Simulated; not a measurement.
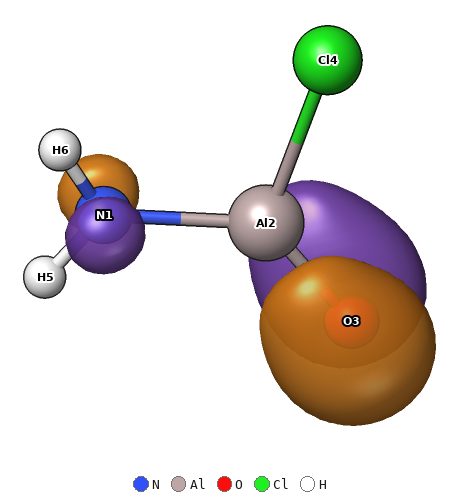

The picture shows: AlClH$_{2}$NO (charge −1). The HOMO−1 at ±0.15 Å⁻³ᐟ² (orange and purple are the two phases), seen at a tilt.

Level of theory: RKS PBE0/def2-SVP.

```xyz
6

N    -0.1416    0.9724   -0.0406
Al    0.2803   -0.7599    0.2666
O     1.2334   -1.4595    1.3914
Cl   -0.8549   -1.7995   -1.3206
H     0.2208    1.7513    0.4955
H    -0.7381    1.2952   -0.7925
```

### What is the character of this orbital?

Its weight (Hirshfeld) is mainly on O3 (about 75 %); it changes sign across the molecular plane (π type). Its energy is −0.76 eV.

Run time: the PBE0/def2-SVP relaxation behind this (6 atoms in its input) needed 80 s (wall time) on one thread (processor not recorded). The program was a development build.
